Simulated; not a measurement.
# Emission and its phonon sideband, S = 7.0

A model of a colour centre with displaced harmonic modes; the modes are chosen for illustration and stand for no material. The left panel shows one vibration and how strongly an electronic transition excites it, the right one the spectrum that follows, at 4 K, 77 K and 300 K. The transition without any vibration lies at 5.298 eV (dashed).

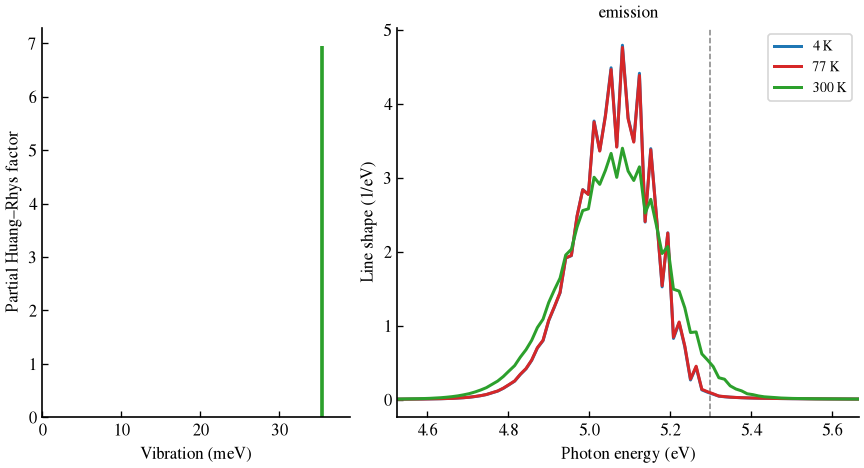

The Huang–Rhys factor is 6.95, the mean number of quanta that the transition leaves behind at low temperature, and the relaxation energy 0.25 eV. At absolute zero the zero-phonon line has a share exp(−6.95) = 0.00096 of the line shape, before the factor of the photon energy that emission and absorption add, so the spectrum is all sideband. From 4 K to 300 K the emission's width at half height goes from 196 to 252 meV.

Unless a measurement is named, the values are calculated.

The run (sum-sidebands (post-processing)) took 0.55 s on 1 thread of Intel Xeon 6975P-C (Granite Rapids), shared host.
